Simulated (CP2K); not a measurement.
# The C K edge of ethynylallene in the gas phase

The C K edge of one free molecule of ethynylallene (C₅H₄), computed by linear-response time-dependent DFT in CP2K (PBE with 45 % exact exchange, aug-cc-pVDZ basis) at a relaxed geometry; the core level is corrected by the GW2X method. Each line is drawn as a Gaussian of 0.6 eV full width. Dashed lines mark the ionisation thresholds.

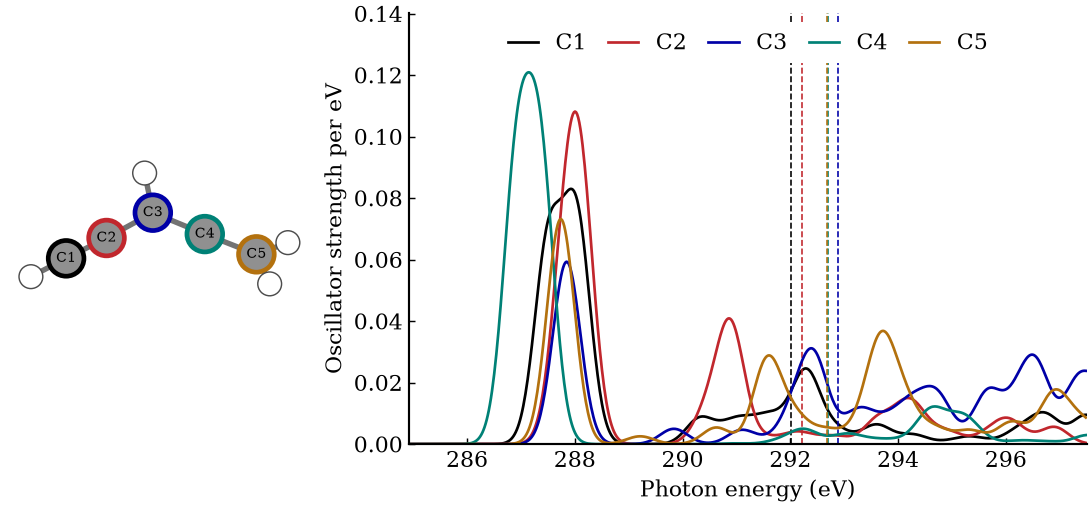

The first maxima lie at 287.1 eV for C4 (bonded to two C), 287.7 eV for C5 (bonded to C and two H), 287.8 eV for C3 (bonded to two C and H), 287.9 eV for C1 (bonded to C and H) and 288.0 eV for C2 (bonded to two C). The level of C3 is the deepest: its ionisation energy, 292.9 eV, exceeds that of C1 by 0.9 eV. C 1s lines computed in this way lie anywhere from about right to 2.5 eV too high, depending on the molecule; vibrations are left out. Past the threshold the finite basis replaces the continuum by separate lines, which shouldn't be read one by one.

Cost of the run (CP2K, core-level spectrum, PBEh(45%), all-electron, C5H4, 9 atoms, basis aug-cc-pVDZ): 41 s of wall time on 2 threads of Arm Neoverse V1, shared host.
